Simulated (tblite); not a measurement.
CH₃AlCl (charge +1): frequency calculation

System: CH₃AlCl, charge +1, SMILES [CH3][Al]=[Cl+].
Method: GFN2-xTB harmonic vibrations, gas phase (tblite 0.8.0).

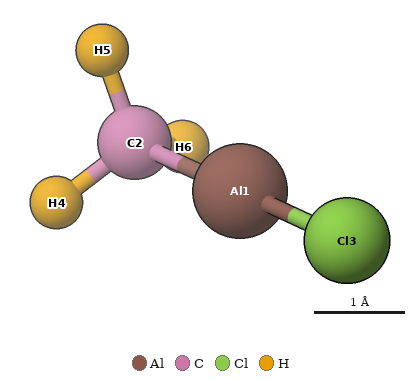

Figure 1. The structure as given in the input (ball-and-stick view, seen at a tilt; atoms are numbered from 1 in the order of the input). Sticks mark near contacts.

Key numbers

| quantity | value |
| --- | --- |
| outcome | converged |
| total energy | −242.1756 eV |
| zero-point energy | 22.2960 kcal/mol |
| hardware | 1 CPU thread, shared host |
| peak memory | 0.37 GiB |

Input file
```
{"job": {"kind": "ir", "xc": "GFN2-xTB", "basis": "xTB"}, "charge": 1, "multiplicity": 1}
Al     0.414416     1.209280    -0.257975
C      1.788158    -0.138752    -0.601053
Cl    -0.980564     2.576705     0.085883
H      2.305955     0.074226    -1.546857
H      2.532770    -0.149983     0.207222
H      1.336582    -1.138214    -0.670632
```

The first line tells a small driver script what to run in tblite; the rest is the geometry in Å.

Command:
```bash
OMP_NUM_THREADS=1 python <driver script> task.json out
```

What the program printed
```
mode    cm-1     km/mol
  1     217.1      0.01
  2     217.3      0.01
  3     490.5      3.27
  4     652.1     48.22
  5     652.3     47.95
  6     801.5     54.94
  7    1213.4      1.65
  8    1323.6     26.94
  9    1323.7     26.54
 10    2899.5     29.39
 11    2900.4     29.58
 12    2904.6     28.77
ZPE 93.286  H(298)-E 107.614  G(298)-E 25.825 kJ/mol  S 274.32 J/(mol K)
```

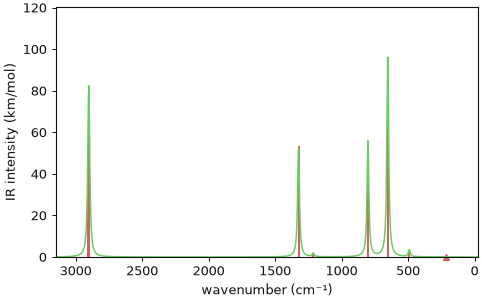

Figure 2. Harmonic infrared spectrum, unscaled: sticks (degenerate modes added up, dark ones marked on the axis) with a Lorentzian envelope of 16 cm⁻¹ full width, scaled to the tallest stick. 12 modes from 217 to 2905 cm⁻¹, none imaginary. The strongest line is at 652 cm⁻¹ (96 km/mol). All modes, in cm⁻¹ (km/mol): 217 (0.0), 217 (0.0), 490 (3.3), 652 (48), 652 (48), 802 (55), 1213 (1.6), 1324 (27), 1324 (27), 2900 (29), 2900 (30), 2905 (29).

A run of the GFN2-xTB harmonic vibrations calculation behind this (6 atoms in its input) took 0.21 s (wall time) on one thread of Arm Neoverse N1. The machine was shared, so the time is rough.
